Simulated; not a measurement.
```xyz
9

Si   -0.2205    0.3852   -0.2205
F    -0.1881    0.3336    1.3784
Cl    1.7002    0.4778   -0.9228
H    -0.9618    1.5791   -0.6491
Cl   -1.1566   -1.2957   -0.9192
N     1.5301   -2.4214    1.5362
H     0.8934   -2.8393    0.8601
H     2.2467   -1.9357    0.9997
H     1.0021   -1.7059    2.0311
```

Method: RKS B3LYP-D4/6-31G* in the program.

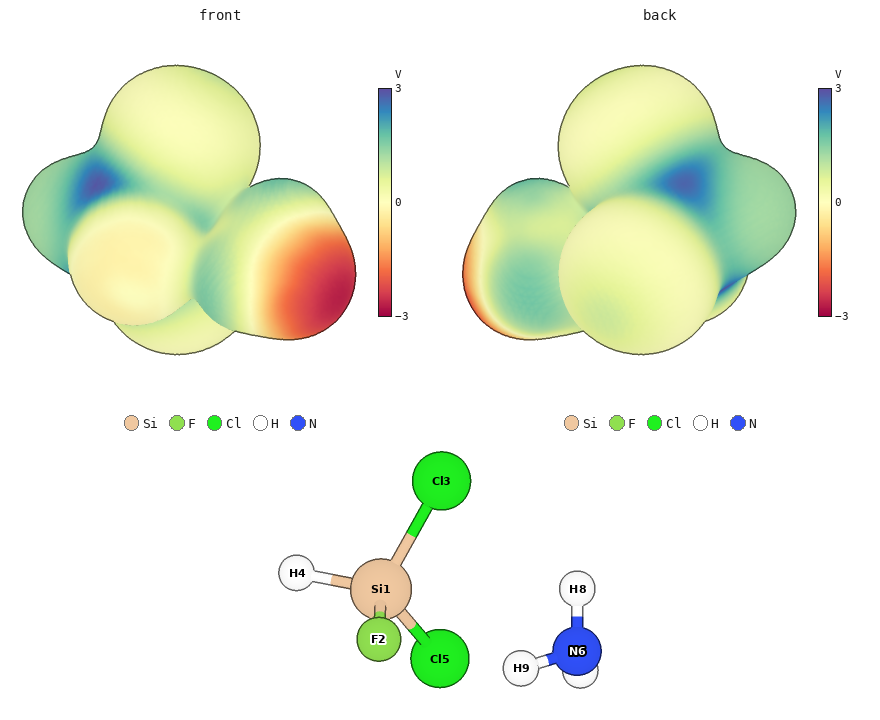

Cl2FHSi···NH3. The molecular electrostatic potential painted on the density surface at 0.004 e/bohr³, seen from the front and from behind; red is negative and blue positive. The bare structure is drawn below in the same view.

Describe the electrostatic potential map.

The most negative region (about −2.6 V) lies over N6, the most positive (about +2.8 V) over Si1. Cl3 shows a σ-hole: about +0.8 V at the tip opposite its bond, against about +0.4 V on its flanks. N6 is a likely acceptor of a hydrogen bond.

Timing: the B3LYP-D4/6-31G* relaxation behind this (9 atoms in its input) needed 40 s (wall time) on 2 threads of Arm Neoverse N1, with a peak memory of 0.21 GiB. The host was shared with other jobs. The program was a development build.
